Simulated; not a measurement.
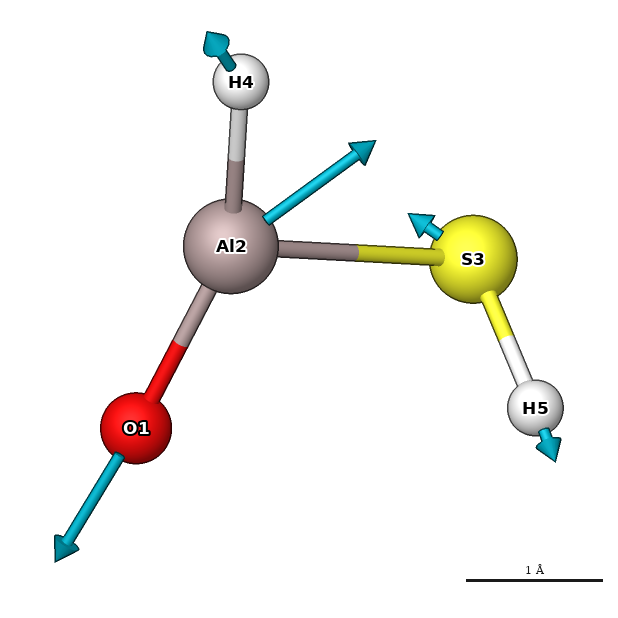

Arrows show the forces on the atoms, 0.4 Å of arrow for 1 eV/Å; forces under a tenth of the largest aren't drawn. State: neutral, doublet. Level of theory: r2SCAN-D4/def2-TZVPP.

Q: Along which bond is the force strongest?

A: O1–Al2, now 1.610 Å: the forces push its atoms apart, so a first step downhill lengthens it.

List the force components in the frame of the picture (x right, y up, z towards the viewer), in eV/Å.

```tsv
atom	Fx	Fy	Fz
O1	−1.21	−1.99	−0.68
Al2	2.04	1.49	−0.30
S3	−0.61	0.43	−0.06
H4	−0.45	0.66	0.80
H5	0.22	−0.60	0.24
```

The r2SCAN-D4/def2-TZVPP run behind this (5 atoms in its input) took 35 s of wall time on 4 threads (processor not recorded). The program was a development build.
